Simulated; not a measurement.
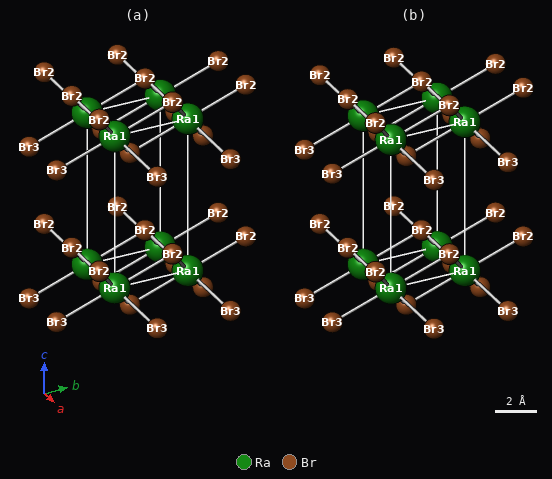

The structure of crystalline RaBr$_{2}$ (built on the CdI2 type) before (left) and after (right) a relaxation, at one scale.

Style: ball-and-stick. Shown: the cell of the calculation, slightly off an axis.

Case: volume × 0.960.

Method: DFT r2SCAN, scalar-relativistic, plane waves, PAW.

Input file:
```yaml
crystal:
  lattice:
    - [5.0838691168, 0.0, 0.0]
    - [-2.5419345584, 4.4027598047, 0.0]
    - [0.0, 0.0, 7.6262869096]
  atoms:
    - { symbol: Ra, position: [0.0, 0.0, 0.0] }
    - { symbol: Br, position: [0.3333333333, 0.6666666667, 0.2003845909] }
    - { symbol: Br, position: [0.6666666667, 0.3333333333, 0.7996154091] }
basis:
  ecutwfc: 600
  ecutrho_ratio: 5
kpoints:
  mp_grid: { grid: [6, 6, 4] }
hamiltonian:
  xc: r2scan
scf:
  occupations: { method: gaussian, width: 0.05 }
output:
  forces: true
  stress: true
  eigenvalues: true
relax:
  f_tol: 0.01
  max_steps: 40
  cell: { stress_tol: 0.1, fix: [volume] }
```

Summarise the run.

Answer. The energy falls by 1.8 meV per atom in 3 accepted moves (4 points after the start). The largest force component goes from 0.072 to 0.00088 eV/Å. Pressure: 0.29 GPa at the start and −0.11 GPa at the end. At 1 point the geometry stayed and the basis and grid were re-selected for the new cell (energy shift of less than 0.05 meV per atom at most each time). The largest moves relative to the cell, 0.028 Å, are those of Br2 and Br3. Br3 goes along −c. Ra stays in place. The drawn cell changes at constant volume: a = b 5.084 → 5.135 Å (+1.0 %), c 7.626 → 7.474 Å (−2.0 %). Near-neighbour distances that change, for instance: Ra1–Br2 3.309 → 3.335 Å. The space group stays P-3m1 (No. 164). The run took about 120 core-seconds on a shared host.
